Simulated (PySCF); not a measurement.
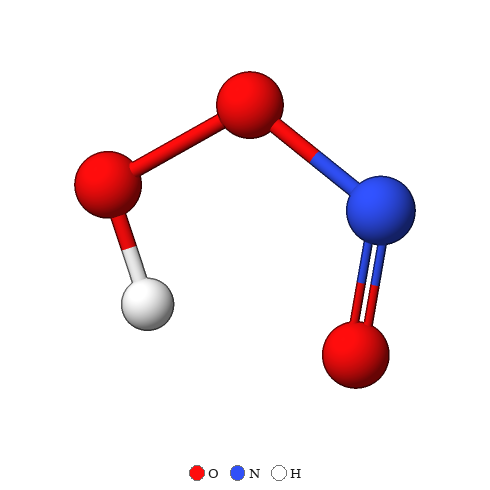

A ball-and-stick model of a molecule. Multiple sticks mark multiple bonds (one Kekulé form).

What is the molecular formula?

Answer. HNO3, 5 atoms: 1 hydrogen, 1 nitrogen and 3 oxygen.

Count the bonded pairs by element.

Answer. 2 N–O, 1 O–O, 1 O–H.

Give a SMILES string for it.

Answer. O=NOO

More results for the same structure follow; atom numbers are the same in all pictures, views and colours differ. The geometry was computed by an optimisation with PBE0-D3(BJ)/def2-SVP. No frequency run is at hand to confirm it as a minimum.

**Symmetry**

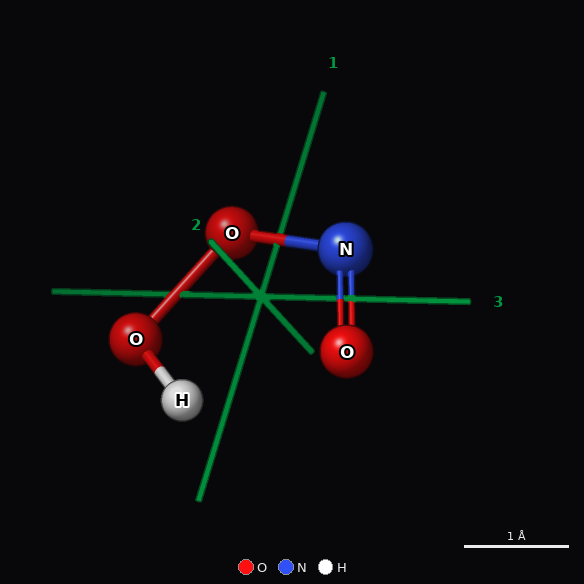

The three principal axes of inertia are drawn and numbered. Depth is shown by fading: the farther an atom, the more it takes the colour of the background. No frequency run is at hand to confirm it as a minimum. Masses are those of the most abundant isotopes; constants are for the rigid equilibrium geometry.

Which line is the a axis (least moment of inertia), which b and which c?

Answer. a is line 3, b is line 1, c is line 2; the moments are 22.7, 60.6, 83.3 u Å².

What kind of rotor is it, and what are its rotational constants in cm⁻¹?

Answer. An asymmetric top (Cs): A = 0.744, B = 0.278, C = 0.202 cm⁻¹. Ray's parameter κ is −0.72, nearer the prolate limit.

**Dipole moment**

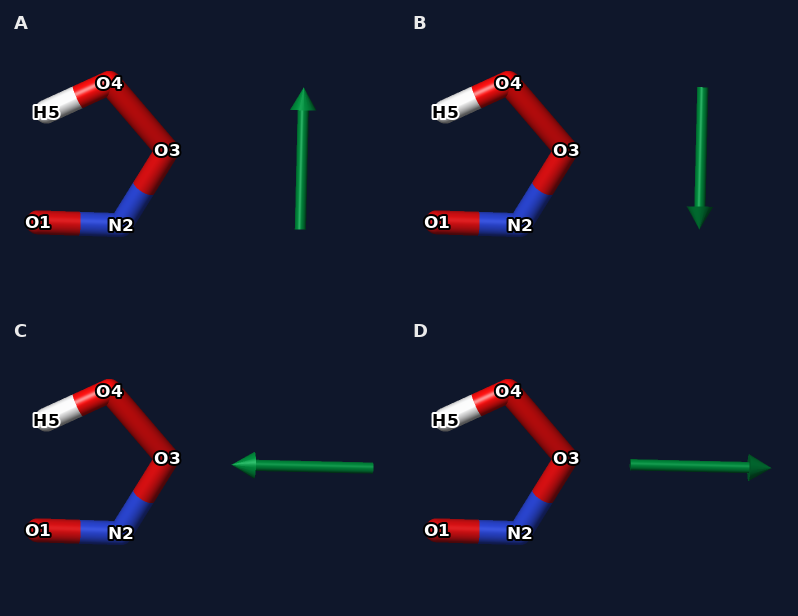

The same molecule four times, each with an arrow. No frequency run is at hand to confirm it as a minimum. Level of theory: PBE0/pcSseg-1 in chloroform (IEF-PCM) (PySCF 2.14.0).

Which arrow points along the dipole moment, from the negative to the positive end?

Answer. C. The dipole moment is 1.00 D; it points from the side of O3 to the side of O1, H5 (the outermost atoms at the two ends).

**Levels of theory compared**

No frequency run is at hand to confirm it as a minimum. Program: PySCF 2.14.0.

Tabulate HOMO–LUMO gap (eV) at these levels: BHandHLYP/aug-pcX-1 (pcseg-1 on H); CAM-B3LYP/def2-SVPD; CAM-B3LYP/def2-SVPD in chloroform (IEF-PCM); CAM-B3LYP/def2-SVPD in tetrahydrofuran (IEF-PCM); PBE0/pcSseg-1 in chloroform (IEF-PCM); PBE0/pcSseg-1 in tetrahydrofuran (IEF-PCM).

```json
{"level": "BHandHLYP/aug-pcX-1 (pcseg-1 on H)", "HOMO–LUMO gap (eV)": "9.33"}
{"level": "CAM-B3LYP/def2-SVPD", "HOMO–LUMO gap (eV)": "9.22"}
{"level": "CAM-B3LYP/def2-SVPD in chloroform (IEF-PCM)", "HOMO–LUMO gap (eV)": "9.23"}
{"level": "CAM-B3LYP/def2-SVPD in tetrahydrofuran (IEF-PCM)", "HOMO–LUMO gap (eV)": "9.23"}
{"level": "PBE0/pcSseg-1 in chloroform (IEF-PCM)", "HOMO–LUMO gap (eV)": "6.49"}
{"level": "PBE0/pcSseg-1 in tetrahydrofuran (IEF-PCM)", "HOMO–LUMO gap (eV)": "6.49"}
```

**Excitation**

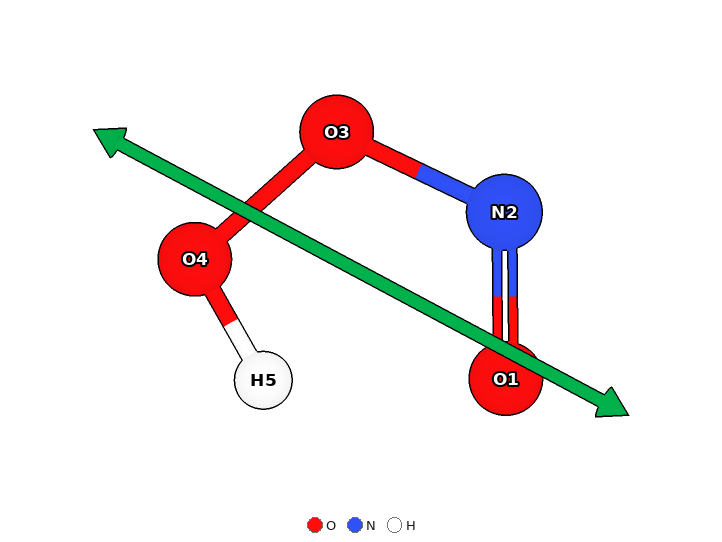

The double arrow shows the direction of the transition dipole to excited singlet state 2 (its length means nothing). No frequency run is at hand to confirm it as a minimum. Method: TDDFT CAM-B3LYP/def2-SVPD, vertical, IEF-PCM tetrahydrofuran (non-equilibrium linear response), core orbitals frozen in the response (PySCF 2.14.0).

How is the transition polarised?

Answer. In the molecular plane, nearly parallel to the N2–O3 bond.

Give its energy, strength and character.

Answer. 5.70 eV (217 nm), oscillator strength 0.075, mainly HOMO → LUMO (weight 0.95); transition dipole 1.86 D.

**NMR shielding**

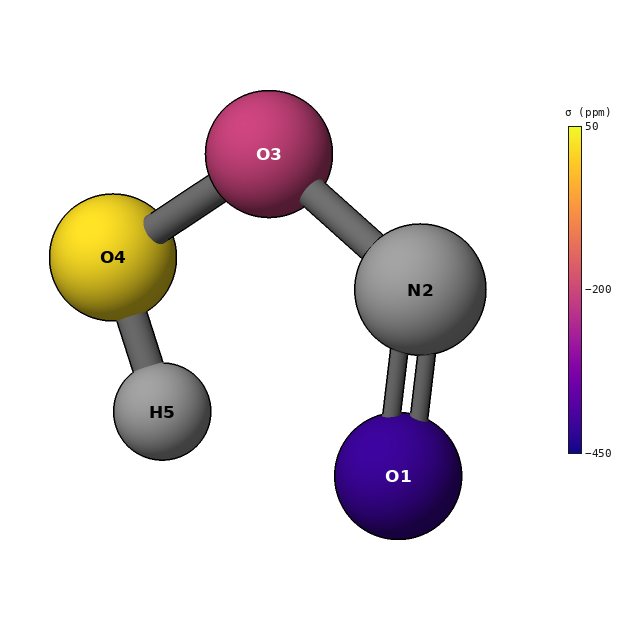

Atoms are coloured by their isotropic NMR shieldings (O only, the others grey). No frequency run is at hand to confirm it as a minimum. Properties computed with GIAO PBE0/pcSseg-1 NMR shielding, non-relativistic, IEF-PCM tetrahydrofuran (PySCF 2.14.0).

List the isotropic NMR shieldings of the O atoms.

```tsv
atom	σ (ppm)
O1	−406.7
O3	−206.2
O4	16.8
```

Cost: 7 timed runs behind this (inputs of 5 atoms) needed 1.4 to 10 s of wall time each (median 2.7 s), on one thread of Intel Xeon 6975P-C. Of these: PBE0/pcSseg-1 NMR shielding (2 runs), 1.4 to 2 s each; TDDFT CAM-B3LYP/def2-SVPD (3 runs), 2.7 to 3.8 s each; PBE0-D3(BJ)/def2-SVP geometry optimisation, 10 s. This isn't a like-for-like benchmark. The hosts were shared with other jobs.
